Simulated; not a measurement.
Geometry relaxation of C2H3OS (charge −1) (part 2 of 3)

C2H3OS, charge −1; RKS PBE-D4/def2-SVPD.

Geometry of the input (Å):
```
C  1.5016  -0.9871  0.3554
C  0.3336  -0.7814  0.0364
O  -0.1486  0.6708  0.0045
S  -0.8510  -1.9630  -0.3839
H  -0.8728  0.7892  0.6388
H  0.5830  1.2689  0.2237
H  -0.5031  0.8841  -0.8728
```

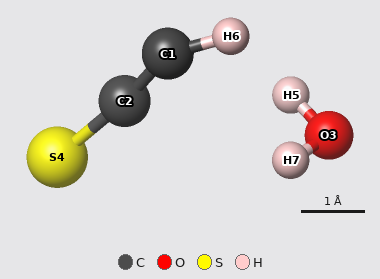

**Figure 1.** The geometry at step 14 of the log (ball-and-stick view, seen at a tilt; atoms are numbered from 1 in the order of the input).

### The program's output, continued
```
relax step  49: F+E_penalty+E_count = -14990.01166371 eV  Δ(F+E_penalty+E_count) = -9.268e-5 eV  max|allowed force component| = 2.845e-2 eV/Å  Δτ_max = 0.0094 Å  (33 SCF iters, accepted)
985 factors; their error is unknown
mean field evaluation 416: about -14989.9079 eV, gradient 2.8e-2 eV
mean field -14989.87503175 eV, -550.8677469146 hartree, gradient 1.8e-5 eV, S^2 0.000000; 1 other end points of the search recorded, 0 dependent functions left out
the calculation of the forces begins
reference -14989.87507460 eV, -550.8677484892 hartree; 20, 20 occupied and 94, 94 virtual orbitals, 985 factors
Total energy: -14990.01170655 eV, -550.8727696210 hartree
Atom 0 at     1.332069    -0.520827     0.597018 Å, force    -0.028453    -0.017565    -0.015207 eV/Å
Atom 1 at     0.362521    -1.115475     0.079522 Å, force     0.008291     0.012712     0.004908 eV/Å
Atom 2 at    -1.137303     1.555192    -0.418796 Å, force     0.017621    -0.023006     0.008749 eV/Å
Atom 3 at    -0.989846    -1.789986    -0.629174 Å, force     0.003562    -0.003471     0.001987 eV/Å
Atom 4 at    -0.281662     1.272221    -0.029399 Å, force    -0.019040     0.012991    -0.009239 eV/Å
Atom 5 at     2.243289    -0.185013     1.063683 Å, force     0.016898     0.005390     0.008773 eV/Å
Atom 6 at    -1.486428     0.665300    -0.660622 Å, force     0.001121     0.012949     0.000030 eV/Å
Dipole moment:     0.200948     0.085231     0.104247 e Å
```

### Trajectory as extended XYZ (Å, eV, eV/Å), 49 frames, from step=1 to step=49
```
7
Properties=species:S:1:pos:R:3:forces:R:3 step=1 energy=-14980.32482
C     1.5016   -0.9871    0.3554    7.1510   0.1412   2.0382
C     0.3336   -0.7814    0.0364   -3.7997  -4.9488  -1.4579
O    -0.1486    0.6708    0.0045   -0.8881   0.4784  -0.1965
S    -0.8510   -1.9630   -0.3839   -1.3677  -0.1667  -0.3959
H    -0.8728    0.7892    0.6388   -2.7219   0.9593   2.4287
H     0.5830    1.2689    0.2237    2.9440   2.2157   0.8818
H    -0.5031    0.8841   -0.8728   -1.3175   1.3209  -3.2984
7
Properties=species:S:1:pos:R:3:forces:R:3 step=2 energy=-14981.77420
C     1.6026   -1.0080    0.3775    0.8979   1.2437   0.3293
C     0.3531   -0.8715    0.0347    0.8309  -5.2832  -0.1467
O    -0.1785    0.6862   -0.0020   -0.9652   1.7976  -0.1254
S    -0.8843   -2.0226   -0.3934   -0.4731   0.3809  -0.1034
H    -0.9347    0.8553    0.6707   -0.9584   0.5944   0.8488
H     0.6221    1.2833    0.2390    1.1280   0.5336   0.3275
H    -0.5376    0.9587   -0.9244   -0.4600   0.7330  -1.1302
7
Properties=species:S:1:pos:R:3:forces:R:3 step=3 energy=-14983.00958
C     1.6904   -0.9750    0.3994   -2.3879   0.9758  -0.6000
C     0.3944   -1.0654    0.0331    2.6692  -3.9815   0.4565
O    -0.2277    0.7330   -0.0112   -1.0019   2.8507  -0.0655
S    -0.9190   -2.1251   -0.4078    0.4374   0.6832   0.1735
H    -0.9912    0.9670    0.7003    0.3978   0.1649  -0.4034
H     0.6668    1.2688    0.2534   -0.2706  -0.8117  -0.1159
H    -0.5710    1.0783   -0.9651    0.1559   0.1186   0.5547
7
Properties=species:S:1:pos:R:3:forces:R:3 step=4 energy=-14983.92629
C     1.7071   -0.9328    0.4060   -2.8429   0.3115  -0.7707
C     0.4495   -1.2522    0.0351    2.5017  -1.6729   0.5725
O    -0.2749    0.8290   -0.0171   -0.8405   2.0892  -0.0842
S    -0.9262   -2.1828   -0.4134    0.6311   0.4150   0.2070
H    -1.0128    1.0365    0.7095    0.6883   0.0648  -0.7224
H     0.6870    1.2324    0.2572   -0.4001  -1.1749  -0.1724
H    -0.5871    1.1514   -0.9751    0.2625  -0.0328   0.9703
7
Properties=species:S:1:pos:R:3:forces:R:3 step=5 energy=-14984.78544
C     1.6640   -0.8164    0.4005   -3.2927  -0.4812  -0.9487
C     0.5022   -1.4164    0.0383    2.8157   1.0207   0.8417
O    -0.3469    0.9491   -0.0281   -0.2581   1.2480  -0.0023
S    -0.8917   -2.2608   -0.4092    0.4129  -0.0459   0.1141
H    -1.0188    1.1326    0.7100    0.2060   0.0953  -0.5931
H     0.7283    1.0417    0.2567    0.2177  -1.8600  -0.0530
H    -0.5946    1.2516   -0.9661   -0.1015   0.0231   0.6413
7
Properties=species:S:1:pos:R:3:forces:R:3 step=6 energy=-14985.54480
C     1.6099   -0.7303    0.3904   -3.0469  -0.0464  -0.8544
C     0.5184   -1.4276    0.0415    2.4486   1.4111   0.7650
O    -0.3668    1.0186   -0.0286   -0.5259   1.3097  -0.0665
S    -0.8533   -2.2955   -0.4008    0.2450  -0.1276   0.0622
H    -1.0208    1.1739    0.7041   -0.0401   0.0723  -0.5791
H     0.7548    0.8484    0.2518    1.2320  -2.6262   0.1696
H    -0.5997    1.2940   -0.9562   -0.3126   0.0071   0.5032
7
Properties=species:S:1:pos:R:3:forces:R:3 step=7 energy=-14986.58684
C     1.5501   -0.6360    0.3792   -3.0243   0.2243  -0.8323
C     0.5291   -1.4186    0.0444    1.9875   1.4298   0.6372
O    -0.3554    1.1024   -0.0200   -1.1293   1.8534  -0.1847
S    -0.8220   -2.3220   -0.3938    0.3112  -0.0452   0.0872
H    -1.0302    1.1919    0.6903   -0.0861  -0.0446  -0.7108
H     0.7853    0.6518    0.2481    2.3554  -3.2885   0.4299
H    -0.6143    1.3119   -0.9461   -0.4144  -0.1293   0.5736
7
Properties=species:S:1:pos:R:3:forces:R:3 step=8 energy=-14987.76250
C     1.4753   -0.5474    0.3639   -1.7114  -0.9690  -0.5443
C     0.5465   -1.4130    0.0491    0.8680   0.9555   0.2954
O    -0.3519    1.1893   -0.0135   -0.9590   2.0568  -0.1060
S    -0.8018   -2.3254   -0.3883    0.5889   0.0042   0.1687
H    -1.0488    1.1926    0.6645   -0.3212  -0.1109  -0.6047
H     0.8667    0.4750    0.2593    2.1140  -1.7650   0.4592
H    -0.6433    1.3103   -0.9328   -0.5794  -0.1717   0.3317
7
Properties=species:S:1:pos:R:3:forces:R:3 step=9 energy=-14988.34712
C     1.4490   -0.5590    0.3551    0.8717  -4.6407  -0.0529
C     0.5557   -1.4301    0.0501   -0.0479   0.2635  -0.0019
O    -0.3738    1.3800   -0.0066   -1.1013   1.3634  -0.1795
S    -0.7812   -2.3425   -0.3834    0.4963  -0.1193   0.1347
H    -1.1040    1.1813    0.6195    0.2818  -0.1703  -0.6470
H     1.0110    0.3555    0.2911   -0.4354   3.5695   0.0968
H    -0.7141    1.2961   -0.9235   -0.0652  -0.2662   0.6498
7
Properties=species:S:1:pos:R:3:forces:R:3 step=10 energy=-14988.91844
C     1.4900   -0.6474    0.3603   -0.8850  -0.7330  -0.2918
C     0.5476   -1.4638    0.0454   -0.0314   0.3022   0.0065
O    -0.4499    1.5585   -0.0135   -0.7873   0.6566  -0.1544
S    -0.7846   -2.3762   -0.3861    0.4045  -0.0839   0.1111
H    -1.1132    1.1577    0.5828    0.2943  -0.1398  -0.1721
H     1.0924    0.3837    0.3147    0.8279   0.1706   0.2370
H    -0.7396    1.2689   -0.9013    0.1770  -0.1728   0.2637
7
Properties=species:S:1:pos:R:3:forces:R:3 step=11 energy=-14989.09892
C     1.4579   -0.6609    0.3507   -0.9168  -0.5185  -0.2857
C     0.5071   -1.4612    0.0343   -0.0043   0.3042   0.0162
O    -0.5388    1.7316   -0.0238   -2.0137  -2.2715  -0.6730
S    -0.7954   -2.4099   -0.3909    0.3024  -0.0811   0.0818
H    -1.0681    1.0851    0.5670    1.2011   1.2480  -0.6467
H     1.1861    0.4042    0.3418    0.7244   0.2184   0.2121
H    -0.7062    1.1925   -0.8770    0.7069   1.1005   1.2954
7
Properties=species:S:1:pos:R:3:forces:R:3 step=12 energy=-14989.35820
C     1.4551   -0.6696    0.3499   -1.2937  -0.9213  -0.4159
C     0.4887   -1.4622    0.0294    0.2118   0.6035   0.0960
O    -0.7246    1.7689   -0.0681   -0.3365  -0.2936  -0.0929
S    -0.8161   -2.4101   -0.3965    0.4633  -0.0129   0.1304
H    -0.9763    1.0741    0.5683    0.0689   0.1041   0.3841
H     1.2415    0.4020    0.3562    0.6530   0.3777   0.2025
H    -0.6258    1.1781   -0.8370    0.2331   0.1425  -0.3042
7
Properties=species:S:1:pos:R:3:forces:R:3 step=13 energy=-14989.67521
C     1.2808   -0.6069    0.3051    0.3277   1.1619   0.1658
C     0.3306   -1.3654   -0.0076   -0.5876  -0.8965  -0.2247
O    -0.9004    1.6864   -0.1159    0.0565  -0.0936  -0.1317
S    -0.7889   -2.5191   -0.3935   -0.1258  -0.0954  -0.0389
H    -0.8319    1.0531    0.6260   -0.0005  -0.0019  -0.0664
H     1.4114    0.4738    0.4045    0.4440  -0.1573   0.1140
H    -0.4589    1.1595   -0.8164   -0.1144   0.0828   0.1819
7
Properties=species:S:1:pos:R:3:forces:R:3 step=14 energy=-14989.73594
C     1.2117   -0.5844    0.2871   -0.5197   0.1534  -0.1329
C     0.3009   -1.4103   -0.0199    0.3158  -0.0407   0.0836
O    -0.8955    1.7406   -0.1115    0.1079  -0.2584  -0.0888
S    -0.7436   -2.6454   -0.3901   -0.0146   0.0496  -0.0002
H    -0.8249    1.1033    0.6315   -0.0041   0.0949  -0.1668
H     1.4488    0.4698    0.4166    0.2589  -0.1374   0.0619
H    -0.4548    1.2078   -0.8115   -0.1442   0.1388   0.2432
7
Properties=species:S:1:pos:R:3:forces:R:3 step=15 energy=-14989.55275 accepted=F
C     1.1427   -0.5555    0.2763    0.6490   2.0673   0.2883
C     0.2405   -1.3747   -0.0319   -0.0678  -0.7615  -0.0803
O    -1.0696    1.6668   -0.1603    2.3829  -1.9000   0.3635
S    -0.7544   -2.6682   -0.3957    0.1088   0.3987   0.0613
H    -0.7486    1.1187    0.6525   -0.8775   0.9798  -1.4220
H     1.6084    0.4674    0.4521   -0.6160  -1.6453  -0.2461
H    -0.3762    1.2269   -0.7907   -1.5795   0.8610   1.0352
7
Properties=species:S:1:pos:R:3:forces:R:3 step=16 energy=-14989.77969
C     1.1663   -0.5540    0.2763   -0.4417   0.0061  -0.1197
C     0.3060   -1.4317   -0.0203    0.3111   0.3074   0.1070
O    -0.9198    1.7412   -0.1188   -0.0142  -0.0070  -0.0058
S    -0.7509   -2.6626   -0.3933    0.1046   0.0737   0.0332
H    -0.8320    1.1140    0.6271    0.0109  -0.0058  -0.0667
H     1.5418    0.4560    0.4430    0.0546  -0.3633  -0.0103
H    -0.4688    1.2184   -0.8118   -0.0253  -0.0111   0.0624
7
Properties=species:S:1:pos:R:3:forces:R:3 step=17 energy=-14989.79921
C     1.1276   -0.5230    0.2714    0.0286   0.5176   0.0397
C     0.2943   -1.4189   -0.0213    0.1789   0.1488   0.0557
O    -0.9394    1.7352   -0.1240   -0.0632   0.0449   0.0324
S    -0.7526   -2.6605   -0.3949    0.0793   0.0799   0.0288
H    -0.8388    1.1040    0.6154   -0.0046  -0.0167   0.0578
H     1.6356    0.4343    0.4647   -0.2637  -0.7401  -0.1158
H    -0.4840    1.2103   -0.8091    0.0448  -0.0344  -0.0987
7
Properties=species:S:1:pos:R:3:forces:R:3 step=18 energy=-14989.82107
C     1.1643   -0.5026    0.3083   -0.0429   0.1916   0.0081
C     0.3074   -1.3639   -0.0044    0.0596   0.0446   0.0123
O    -1.0067    1.6751   -0.1314   -0.0015  -0.0045   0.0120
S    -0.8076   -2.5364   -0.4058    0.0844   0.0500   0.0290
H    -0.8283    1.0344    0.5879    0.0119   0.0007  -0.0131
H     1.7695    0.3780    0.5018   -0.0928  -0.2920  -0.0372
H    -0.5560    1.1968   -0.8541   -0.0187   0.0095  -0.0110
7
Properties=species:S:1:pos:R:3:forces:R:3 step=19 energy=-14989.83171
C     1.1488   -0.4777    0.3756    0.1336   0.2873   0.0761
C     0.3127   -1.3437    0.0262   -0.0090  -0.0209  -0.0414
O    -1.0330    1.6680   -0.0997    0.3457  -0.6540  -0.4557
S    -0.8160   -2.4897   -0.4214    0.1286   0.0946   0.0560
H    -0.7390    0.9532    0.5264   -0.0173   0.3141  -0.3725
H     1.8806    0.3129    0.5427   -0.2767  -0.3807  -0.0614
H    -0.7116    1.2584   -0.9475   -0.3048   0.3595   0.7990
7
Properties=species:S:1:pos:R:3:forces:R:3 step=20 energy=-14989.80492 accepted=F
C     1.1453   -0.4813    0.4146    0.2489   0.5407   0.1566
C     0.3211   -1.3494    0.0447   -0.2320  -0.1783  -0.1336
O    -1.1347    1.6197   -0.0864    1.3897  -1.2303  -0.2069
S    -0.8246   -2.4679   -0.4319    0.2618   0.1517   0.0970
H    -0.5592    0.9580    0.4588   -0.8699   0.8552  -0.8872
H     1.9210    0.2661    0.5982   -0.3188  -0.4481  -0.0854
H    -0.8263    1.3362   -0.9958   -0.4799   0.3091   1.0596
7
Properties=species:S:1:pos:R:3:forces:R:3 step=21 energy=-14989.85021
C     1.1409   -0.4781    0.3902    0.0283   0.2681   0.0760
C     0.3085   -1.3423    0.0309   -0.0663  -0.1361  -0.0658
O    -1.0771    1.6473   -0.0949    0.5080  -0.5823  -0.1483
S    -0.8109   -2.4924   -0.4240    0.1303   0.1050   0.0515
H    -0.6502    0.9607    0.4926   -0.2036   0.3301  -0.3028
H     1.8817    0.2944    0.5626   -0.1145  -0.2227  -0.0299
H    -0.7503    1.2919   -0.9552   -0.2822   0.2379   0.4193
7
Properties=species:S:1:pos:R:3:forces:R:3 step=22 energy=-14989.88279
C     1.0891   -0.4513    0.4137   -0.1062   0.0850   0.0300
C     0.3092   -1.3595    0.0371    0.0256  -0.0189  -0.0065
O    -1.0577    1.6639   -0.0765    0.3196  -0.3725  -0.0529
S    -0.7756   -2.5325   -0.4281    0.0912   0.0640   0.0275
H    -0.5756    0.9638    0.4518   -0.1403   0.2416  -0.2747
H     1.8890    0.2572    0.5795   -0.0341  -0.1213  -0.0109
H    -0.8357    1.3398   -0.9752   -0.1560   0.1221   0.2876
7
Properties=species:S:1:pos:R:3:forces:R:3 step=23 energy=-14989.92350
C     1.0047   -0.4131    0.4667    0.1233   0.2386   0.0411
C     0.3082   -1.3751    0.0554   -0.1437  -0.2581  -0.0835
O    -1.0242    1.6950   -0.0469    0.2373  -0.3294  -0.2853
S    -0.7112   -2.5905   -0.4390    0.1148   0.1255   0.0488
H    -0.4658    0.9632    0.3609   -0.0959   0.1733  -0.0783
H     1.8986    0.1911    0.5893   -0.1078  -0.1121   0.0182
H    -0.9676    1.4107   -0.9843   -0.1280   0.1623   0.3390
7
Properties=species:S:1:pos:R:3:forces:R:3 step=24 energy=-14989.94545
C     0.9762   -0.3830    0.4558   -0.2161  -0.5470  -0.2070
C     0.3354   -1.4085    0.0577    0.3958   0.8343   0.3103
O    -0.9796    1.7292   -0.0496   -0.0302   0.0669  -0.0796
S    -0.6796   -2.6047   -0.4393   -0.0706  -0.2096  -0.0786
H    -0.3734    0.9894    0.2584    0.0684  -0.0583   0.0113
H     1.9187    0.1120    0.6836   -0.1141  -0.0913  -0.0164
H    -1.1552    1.4470   -0.9642   -0.0333   0.0050   0.0599
7
Properties=species:S:1:pos:R:3:forces:R:3 step=25 energy=-14989.95892
C     1.0069   -0.4051    0.4420    0.1260   0.3661   0.1345
C     0.2997   -1.3646    0.0542    0.1436  -0.2583  -0.0212
O    -0.8965    1.7621   -0.0983    0.0194  -0.0816  -0.0631
S    -0.6682   -2.5911   -0.4698   -0.2388  -0.1259  -0.0982
H    -0.2812    1.0115    0.1764   -0.0522   0.0848  -0.0369
H     1.9033    0.0975    0.7805   -0.0110  -0.0108  -0.0016
H    -1.3213    1.3711   -0.8827    0.0130   0.0258   0.0864
7
Properties=species:S:1:pos:R:3:forces:R:3 step=26 energy=-14989.97496
C     1.0177   -0.3960    0.4661    0.0086  -0.0588  -0.0032
C     0.3336   -1.3728    0.0570   -0.1040  -0.0681  -0.0458
O    -0.8623    1.7816   -0.1703   -0.0195   0.0019  -0.0292
S    -0.6963   -2.5475   -0.5093    0.1364   0.1537   0.0659
H    -0.2323    1.0471    0.1010    0.0278   0.0004   0.0081
H     1.9230    0.0618    0.8492   -0.0375  -0.0244  -0.0120
H    -1.4409    1.3072   -0.7914   -0.0119  -0.0047   0.0162
7
Properties=species:S:1:pos:R:3:forces:R:3 step=27 energy=-14989.97971
C     1.0362   -0.4046    0.4758    0.0064   0.0191   0.0046
C     0.3332   -1.3606    0.0553   -0.0470  -0.0387  -0.0248
O    -0.8500    1.7841   -0.2236   -0.0169  -0.0001  -0.0162
S    -0.7070   -2.5102   -0.5318    0.0332   0.0543   0.0175
H    -0.1991    1.0723    0.0523    0.0195  -0.0210   0.0018
H     1.9281    0.0443    0.8941    0.0043  -0.0069   0.0055
H    -1.4988    1.2562   -0.7199    0.0005  -0.0067   0.0115
```

Cost: a run of the calculation behind this (7 atoms in its input) took 1.7 min on 2 threads of Intel Xeon Platinum 8259CL. Launch command: `dft run in.yaml --threads 2 --pin off --events-out ev --progress --plain --max-ram 4352MiB`. The host was shared with other jobs. The program was a development build.
